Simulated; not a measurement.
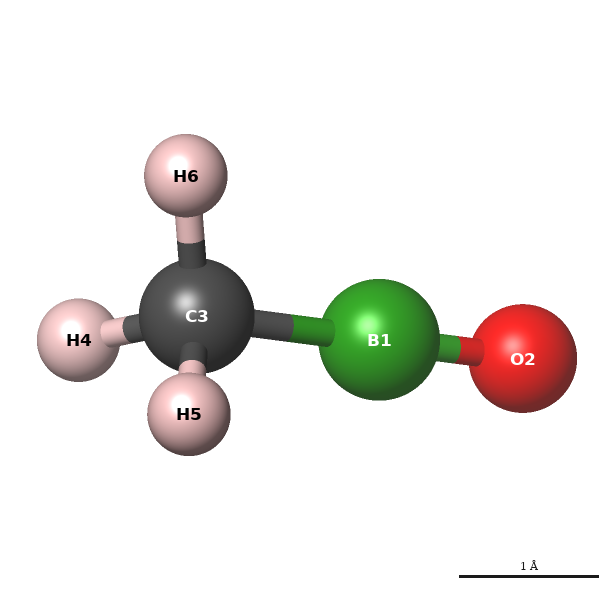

Orthographic view with a scale bar. Computed geometry: PBE0-D4/def2-TZVP optimisation.

Give an XYZ file in the frame of the picture: x to the right, y up, z towards the viewer, origin at the mean of the atomic positions.

```xyz
6
CH3BO
B    0.87  -0.11  -0.50
O    1.90  -0.25  -1.10
C   -0.45   0.06   0.26
H   -1.30  -0.12  -0.40
H   -0.50  -0.65   1.09
H   -0.52   1.07   0.66
```

The PBE0-D4/def2-TZVP relaxation behind this (6 atoms in its input) took 3 s on 4 threads of Arm Neoverse V2. The host was shared with other jobs. The program was a development build.
